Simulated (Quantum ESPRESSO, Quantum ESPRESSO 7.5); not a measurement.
# From contact to tunnelling: vacuum gaps between two W(110) faces

Wanted: T at the Fermi level along a series, and its decay constant, for vacuum gaps between two W(110) faces.

Program: Quantum ESPRESSO 7.5. Level of theory: plane-wave DFT, PBE, JTH PAW pseudopotentials. Results are calculated unless marked as measured.

## 1. The starting structure

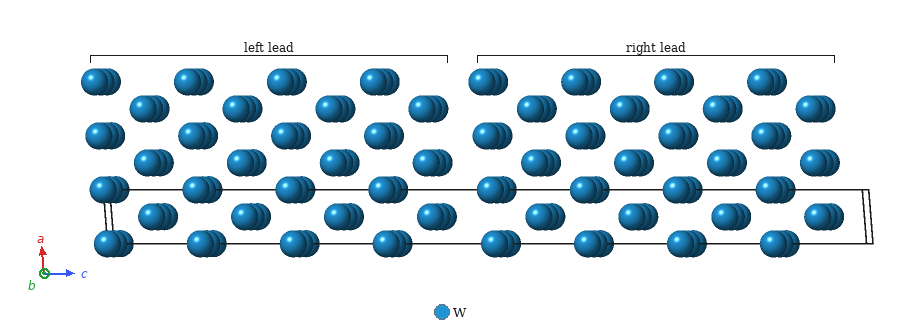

The cell as given, from the side, with the c axis across the page (tungsten blue). 3×2×1 cells are drawn. Some periodic images of atoms are drawn too.

The cell holds 16 atoms: 16 W. Its edges and angles: a = 3.180 Å, b = 2.754 Å, c = 36.729 Å, α = 90.0°, β = 90.0°, γ = 54.7°. It derives from W. Regions: left lead, 8 atoms (8 W); right lead, 8 atoms (8 W). The structure is stacked along c, and the current runs across the ab planes.

## 2. Self-consistent run, 3 Å

One periodic cell holds a stretch of lead, the junction and more lead; the atoms stay as built.

j0.scf.in

```
&control
  prefix = 'j0.scf'
  outdir = './out'
  pseudo_dir = './pseudo'
  calculation = 'scf'
  tprnfor = .true.
/
&system
  ibrav = 0
  nat = 16
  ntyp = 1
  ecutwfc = 45
  ecutrho = 360
  occupations = 'smearing'
  smearing = 'mv'
  degauss = 0.01
/
&electrons
  conv_thr = 1e-07
  mixing_beta = 0.25
  electron_maxstep = 120
  mixing_mode = 'local-TF'
/
ATOMIC_SPECIES
  W   183.8400  W.GGA_PBE-JTH.UPF
CELL_PARAMETERS angstrom
  3.18000000000000 0.00000000000000 0.00000000000000
  1.59000000000000 2.24859956417322 0.00000000000000
  0.00000000000000 0.00000000000000 36.72899346259832
ATOMIC_POSITIONS crystal
  W   0.000000000000 0.000000000000 0.000000000000
  W   0.500000000000 0.000000000000 0.061221377233
  W   0.000000000000 0.000000000000 0.122442754467
  W   0.500000000000 0.000000000000 0.183664131700
  W   0.000000000000 0.000000000000 0.244885508933
  W   0.500000000000 0.000000000000 0.306106886167
  W   0.000000000000 0.000000000000 0.367328263400
  W   0.500000000000 0.000000000000 0.428549640633
  W   0.000000000000 0.000000000000 0.510228982134
  W   0.500000000000 0.000000000000 0.571450359367
  W   0.000000000000 0.000000000000 0.632671736600
  W   0.500000000000 0.000000000000 0.693893113833
  W   0.000000000000 0.000000000000 0.755114491067
  W   0.500000000000 0.000000000000 0.816335868300
  W   0.000000000000 0.000000000000 0.877557245533
  W   0.500000000000 0.000000000000 0.938778622767
K_POINTS automatic
  9 10 1 0 0 0
```

Command:

```bash
OMP_NUM_THREADS=1 mpirun -n 4 pw.x -nk 4 -in j0.scf.in > j0.scf.out
```

What it wrote:

```text
Program PWSCF v.7.5 starts
[citation notice left out]

     Parallel version (MPI & OpenMP), running on       4 processor cores
     Number of MPI processes:                 4
     Threads/MPI process:                     1

     MPI processes distributed on     1 nodes
[...]
Current dimensions of program PWSCF are:
     Max number of different atomic species (ntypx) = 10
     Max number of k-points (npk) =  40000
     Max angular momentum in pseudopotentials (lmaxx) =  4
     file W.GGA_PBE-JTH.UPF: wavefunction(s)  5S 6S 5P 6P 5D 0D renormalized
     Message from routine setup:
     using ibrav=0 with symmetry is DISCOURAGED, use correct ibrav instead

     K-points division:     npool     =       4
     Subspace diagonalization in iterative solution of the eigenvalue problem:
     a serial algorithm will be used

     G-vector sticks info
     --------------------
     sticks:   dense  smooth     PW     G-vecs:    dense   smooth      PW
     Sum         731     367    129               204489    72095   14765

     Using Slab Decomposition

     bravais-lattice index     =            0
     lattice parameter (alat)  =       6.0093  a.u.
     unit-cell volume          =    1772.3311 (a.u.)^3
     number of atoms/cell      =           16
     number of atomic types    =            1
     number of electrons       =       224.00
     number of Kohn-Sham states=          134
     kinetic-energy cutoff     =      45.0000  Ry
     charge density cutoff     =     360.0000  Ry
     scf convergence threshold =      1.0E-07
     mixing beta               =       0.2500
     number of iterations used =            8  local-TF  mixing
     Exchange-correlation= SLA PW PBX PBC
                           (   1   4   3   4   0   0   0)

     celldm(1)=   6.009329  celldm(2)=   0.000000  celldm(3)=   0.000000
     celldm(4)=   0.000000  celldm(5)=   0.000000  celldm(6)=   0.000000

     crystal axes: (cart. coord. in units of alat)
               a(1) = (   1.000000   0.000000   0.000000 )
               a(2) = (   0.500000   0.707107   0.000000 )
               a(3) = (   0.000000   0.000000  11.549998 )

     reciprocal axes: (cart. coord. in units 2 pi/alat)
               b(1) = (  1.000000 -0.707107  0.000000 )
               b(2) = (  0.000000  1.414214  0.000000 )
               b(3) = (  0.000000  0.000000  0.086580 )

     PseudoPot. # 1 for W  read from file:
     ./pseudo/W.GGA_PBE-JTH.UPF
     Pseudo is Projector augmented-wave + core cor, Zval = 14.0
     Generated using ATOMPAW code
     Shape of augmentation charge: BESSEL
     Using radial grid of 1121 points,  6 beta functions with:
                l(1) =   0
                l(2) =   0
                l(3) =   1
                l(4) =   1
                l(5) =   2
                l(6) =   2
     Q(r) pseudized with 0 coefficients

     atomic species   valence    mass     pseudopotential
     W                14.00   183.84000     W ( 1.00)

      4 Sym. Ops. (no inversion) found

   Cartesian axes

     site n.     atom                  positions (alat units)
         1        W      tau(   1) = (   0.0000000   0.0000000   0.0000000  )
         2        W      tau(   2) = (   0.5000000   0.0000000   0.7071068  )
         3        W      tau(   3) = (   0.0000000   0.0000000   1.4142136  )
         4        W      tau(   4) = (   0.5000000   0.0000000   2.1213203  )
         5        W      tau(   5) = (   0.0000000   0.0000000   2.8284271  )
         6        W      tau(   6) = (   0.5000000   0.0000000   3.5355339  )
         7        W      tau(   7) = (   0.0000000   0.0000000   4.2426407  )
         8        W      tau(   8) = (   0.5000000   0.0000000   4.9497475  )
         9        W      tau(   9) = (   0.0000000   0.0000000   5.8931437  )
        10        W      tau(  10) = (   0.5000000   0.0000000   6.6002505  )
        11        W      tau(  11) = (   0.0000000   0.0000000   7.3073573  )
        12        W      tau(  12) = (   0.5000000   0.0000000   8.0144640  )
        13        W      tau(  13) = (   0.0000000   0.0000000   8.7215708  )
        14        W      tau(  14) = (   0.5000000   0.0000000   9.4286776  )
        15        W      tau(  15) = (   0.0000000   0.0000000  10.1357844  )
        16        W      tau(  16) = (   0.5000000   0.0000000  10.8428912  )

     number of k points=    46  Marzari-Vanderbilt smearing, width (Ry)=  0.0100
                       cart. coord. in units 2pi/alat
        k(    1) = (   0.0000000   0.0000000   0.0000000), wk =   0.0222222
        k(    2) = (   0.0000000   0.1414214   0.0000000), wk =   0.0444444
        k(    3) = (   0.0000000   0.2828427   0.0000000), wk =   0.0444444
        k(    4) = (   0.0000000   0.4242641   0.0000000), wk =   0.0444444
        k(    5) = (   0.0000000   0.5656854   0.0000000), wk =   0.0444444
        k(    6) = (   0.0000000  -0.7071068   0.0000000), wk =   0.0222222
        k(    7) = (   0.1111111  -0.0785674   0.0000000), wk =   0.0444444
        k(    8) = (   0.1111111   0.0628539   0.0000000), wk =   0.0444444
        k(    9) = (   0.1111111   0.2042753   0.0000000), wk =   0.0444444
        k(   10) = (   0.1111111   0.3456966   0.0000000), wk =   0.0444444
[...]
k(   46) = (   0.4444444  -0.4556910   0.0000000), wk =   0.0444444

     Dense  grid:   204489 G-vectors     FFT dimensions: (  40,  32, 432)

     Smooth grid:    72095 G-vectors     FFT dimensions: (  25,  24, 300)

     Estimated max dynamical RAM per process >     585.97 MB

     Estimated total dynamical RAM >       2.14 GB

     Initial potential from superposition of free atoms

     starting charge     223.9911, renormalised to     224.0000
     Starting wfcs are  288 randomized atomic wfcs
     Checking if some PAW data can be deallocated...

     total cpu time spent up to now is       26.8 secs

     per-process dynamical memory:   384.1 Mb

     Self-consistent Calculation

     iteration #  1     ecut=    45.00 Ry     beta= 0.25
     Davidson diagonalization with overlap
     ethr =  1.00E-02,  avg # of iterations =  2.0

     Threshold (ethr) on eigenvalues was too large:
     Diagonalizing with lowered threshold

     Davidson diagonalization with overlap
     ethr =  7.08E-04,  avg # of iterations =  1.4

     total cpu time spent up to now is       89.6 secs

     total energy              =  -12164.22032248 Ry
     estimated scf accuracy    <       1.60016159 Ry

     iteration #  2     ecut=    45.00 Ry     beta= 0.25
[...]
19.6167  19.6280  19.6333  19.6695  19.8129  19.8286  19.9014  19.9973
    20.0735  20.1041  20.1261  20.2738  20.5445  21.0450  21.2105  21.2262
    21.3443  21.4000  21.4290  21.5916  21.5917  21.7932  21.8989  22.0939
    22.1277  22.1301  22.1683  22.2275  22.2305  22.2792

          k = 0.0000 0.2828 0.0000 (  9131 PWs)   bands (ev):

   -53.2813 -53.2805 -53.2736 -53.2704 -53.2664 -53.2556 -53.2437 -53.2305
   -53.2218 -53.2126 -53.2005 -53.1881 -53.1772 -53.1725 -53.1694 -53.1635
   -17.9797 -17.9553 -17.9151 -17.8530 -17.8015 -17.7165 -17.6506 -17.5491
   -17.4830 -17.4616 -17.4537 -17.4319 -17.4115 -17.4030 -17.3783 -17.3750
   -17.3643 -17.3612 -17.3556 -17.3519 -17.3409 -17.3060 -17.2946 -17.2753
   -17.2621 -17.2387 -17.2386 -17.2335 -17.2325 -17.2271 -17.2245 -17.2230
   -17.2215 -17.2203 -17.1985 -17.1833 -17.1546 -17.1521 -17.1168 -17.0880
   -17.0829 -17.0649 -17.0565 -17.0451 -17.0205 -16.9611 -16.9247 -16.8957
    13.0658  13.1923  13.3510  13.6690  13.8846  14.3677  14.5829  15.1541
    15.3155  15.8153  15.9008  15.9800  16.0250  16.0615  16.1225  16.3400
    17.8267  17.8463  17.9708  17.9978  18.0423  18.1646  18.1647  18.5820
    18.8148  18.8254  18.9297  19.1001  19.2476  19.2479  19.2726  19.2848
    19.3172  19.3494  19.3592  19.3964  19.4021  19.4445  19.5270  19.5408
    19.5859  19.6418  19.6706  19.7783  19.8310  19.8961  19.9150  19.9508
    19.9643  20.2500  20.3835  20.5773  20.6629  20.6726  20.8437  20.9340
    20.9849  21.0420  21.0667  21.0962  21.1667  21.1824  21.2644  21.2648
    21.3560  21.3817  21.4456  21.4487  21.5712  21.8038

          k = 0.0000 0.4243 0.0000 (  9043 PWs)   bands (ev):

   -53.2431 -53.2423 -53.2365 -53.2340 -53.2292 -53.2191 -53.2080 -53.1958
   -53.1880 -53.1797 -53.1684 -53.1570 -53.1468 -53.1426 -53.1400 -53.1343
   -17.8680 -17.8482 -17.8148 -17.7671 -17.7351 -17.7308 -17.7299 -17.7190
   -17.7084 -17.6975 -17.6878 -17.6832 -17.6749 -17.6623 -17.6600 -17.6036
   -17.5952 -17.5727 -17.5570 -17.5428 -17.5297 -17.5136 -17.4964 -17.4952
   -17.4932 -17.4868 -17.4842 -17.4778 -17.4594 -17.4414 -17.3957 -17.3920
   -17.3551 -17.3286 -17.3136 -17.2809 -17.2440 -17.2398 -17.2142 -17.1900
   -17.1809 -17.1690 -17.1668 -17.0801 -17.0158 -16.9584 -16.9242 -16.8970
    14.3467  14.4717  14.6332  14.9355  15.1523  15.5677  15.7698  16.0560
    16.1346  16.1445  16.2579  16.2660  16.4290  16.4488  16.5121  16.5584
    16.5620  16.5645  16.5854  16.7015  16.9205  17.1822  17.1984  17.6686
    17.7502  18.1244  18.2503  18.2627  18.2667  18.4380  18.7065  18.7475
    18.7683  19.0287  19.0395  19.1014  19.3192  19.5138  19.8666  20.4428
    20.7652  20.7906  20.7925  20.8513  20.9250  21.1808  21.1848  21.2502
    21.2985  21.3126  21.3185  21.3778  21.3856  21.4059  21.4083  21.5530
    21.6500  21.6634  21.6955  21.7000  21.9943  22.0830  22.1442  22.6228
    22.6798  22.7965  22.9967  23.0090  23.0989  23.1611

          k = 0.0000 0.5657 0.0000 (  8965 PWs)   bands (ev):

   -53.2122 -53.2114 -53.2064 -53.2046 -53.1987 -53.1893 -53.1789 -53.1676
   -53.1606 -53.1530 -53.1424 -53.1318 -53.1221 -53.1183 -53.1160 -53.1107
   -18.0246 -18.0193 -18.0035 -17.9832 -17.9624 -17.9367 -17.9090 -17.8747
   -17.8454 -17.8153 -17.7946 -17.7769 -17.7704 -17.7640 -17.7580 -17.7168
   -17.7161 -17.7100 -17.7073 -17.6923 -17.6878 -17.6842 -17.6534 -17.6469
   -17.6233 -17.6073 -17.5864 -17.5488 -17.5359 -17.5016 -17.4777 -17.4598
   -17.4167 -17.3849 -17.3831 -17.3448 -17.3163 -17.3143 -17.2892 -17.2797
   -17.2674 -17.2267 -17.1549 -17.0717 -17.0099 -16.9557 -16.9237 -16.8982
    14.7706  14.8948  15.0595  15.3529  15.4756  15.5290  15.5712  15.5805
    15.6126  15.6997  15.7515  15.8622  15.9147  15.9664  16.0557  16.1096
    16.1642  16.2531  16.3204  16.4399  16.4779  16.5731  16.7130  17.1839
    17.3834  17.6302  17.7624  17.9579  18.0424  18.2317  18.2875  18.5955
    19.0052  19.1222  19.1790  19.5109  19.9211  20.0488  20.2355  20.4174
    20.6659  21.2045  21.2223  21.3229  21.4101  21.5488  21.8493  21.8790
    21.9881  22.0042  22.1103  22.5508  22.7343  22.7741  22.9102  23.0224
    23.0403  23.1315  23.2792  23.8260  23.8664  23.9161  23.9476  23.9568
    24.1244  24.1749  24.1853  24.6013  24.6176  24.8645

          k = 0.0000-0.7071 0.0000 (  8972 PWs)   bands (ev):

   -53.2005 -53.1996 -53.1949 -53.1933 -53.1870 -53.1779 -53.1678 -53.1568
   -53.1500 -53.1428 -53.1325 -53.1221 -53.1126 -53.1090 -53.1069 -53.1017
   -18.1333 -18.1270 -18.1094 -18.0861 -18.0623 -18.0324 -18.0009 -17.9614
   -17.9282 -17.8925 -17.8680 -17.8357 -17.8147 -17.7945 -17.7853 -17.7729
   -17.7586 -17.7496 -17.7393 -17.7263 -17.7193 -17.6952 -17.6858 -17.6648
   -17.6344 -17.6273 -17.5935 -17.5893 -17.5415 -17.5230 -17.4994 -17.4654
   -17.4557 -17.4217 -17.3830 -17.3744 -17.3521 -17.3267 -17.3171 -17.3071
   -17.3045 -17.2198 -17.1495 -17.0681 -17.0076 -16.9548 -16.9236 -16.8987
    14.7576  14.8768  15.0362  15.2082  15.2170  15.2848  15.3110  15.3185
    15.4049  15.4623  15.5140  15.5899  15.7222  15.7348  15.8614  15.9350
    15.9444  16.0383  16.0792  16.2902  16.3591  16.3689  16.6414  17.2405
    17.4537  17.5322  17.5878  17.7856  18.1213  18.2945  18.4335  18.5972
    18.9738  19.3693  19.4936  19.7953  20.1223  20.5655  20.7401  20.9612
    21.0151  21.0367  21.0693  21.2270  21.5119  21.5855  21.6759  21.8210
    21.9824  22.0081  22.0098  22.4079  22.6752  22.9464  23.0774  23.2885
    23.3390  23.4918  23.5556  24.3253  24.6647  24.7062  24.8973  25.0760
    25.1048  25.5693  25.8100  25.8708  25.9436  25.9628

[...]
the Fermi energy is    20.9603 ev

!    total energy              =  -12164.03597731 Ry
     total all-electron energy =    -12164.035977 Ry
     estimated scf accuracy    <       0.00000008 Ry
     smearing contrib. (-TS)   =       0.00014728 Ry
     internal energy E=F+TS    =  -12164.03612459 Ry

     The total energy is F=E-TS. E is the sum of the following terms:
     one-electron contribution =    -310.16803598 Ry
     hartree contribution      =     386.73567016 Ry
     xc contribution           =    -451.80347626 Ry
     ewald contribution        =   -1827.33872003 Ry
     one-center paw contrib.   =   -9961.46156248 Ry

     convergence has been achieved in  13 iterations

     Forces acting on atoms (cartesian axes, Ry/au):

     atom    1 type  1   force =     0.00000000    0.00000000   -0.00102092
     atom    2 type  1   force =     0.00000000    0.00000000    0.00107588
     atom    3 type  1   force =     0.00000000    0.00000000    0.00008939
     atom    4 type  1   force =     0.00000000    0.00000000   -0.00193082
     atom    5 type  1   force =     0.00000000    0.00000000    0.00052958
     atom    6 type  1   force =     0.00000000    0.00000000    0.00121576
     atom    7 type  1   force =     0.00000000    0.00000000    0.01118072
     atom    8 type  1   force =     0.00000000    0.00000000    0.06717603
     atom    9 type  1   force =     0.00000000    0.00000000   -0.06730337
     atom   10 type  1   force =     0.00000000    0.00000000   -0.01100586
     atom   11 type  1   force =     0.00000000    0.00000000   -0.00138786
     atom   12 type  1   force =     0.00000000    0.00000000   -0.00061280
     atom   13 type  1   force =     0.00000000    0.00000000    0.00214532
     atom   14 type  1   force =     0.00000000    0.00000000    0.00006802
     atom   15 type  1   force =     0.00000000    0.00000000   -0.00133150
     atom   16 type  1   force =     0.00000000    0.00000000    0.00111245

     Total force =     0.096468     Total SCF correction =     0.001834

[...]
=------------------------------------------------------------------------------=
   JOB DONE.
=------------------------------------------------------------------------------=
```

The job ended after 9 min (4 MPI ranks of Arm Neoverse V2, shared host; peak memory 2.1 GiB).

Read from the output:

- free energy: -165500.1406 eV
- Fermi energy: 20.96 eV

The run needed 13 iterations to bring the estimated error under 1e-07 Ry; the largest force on any atom, held or free, is 1.73 eV/Å.

(Part 1 of 5 ends here.)

[Logs are printed without paths, hosts, clocks, repeated set-up lines and the standing remarks that a program may print on its own settings, such as how far it seeks lower states.]

[Hosts, paths, dates, database ids (printed as entryN), source tags and the programs' standing remarks are cut or masked in the printed files.]

[Maps of the electrostatic potential energy from the unnamed code leave out the sawtooth potential of an applied field or a dipole correction, so their vacuum need not be flat; planar profiles and work functions include it.]
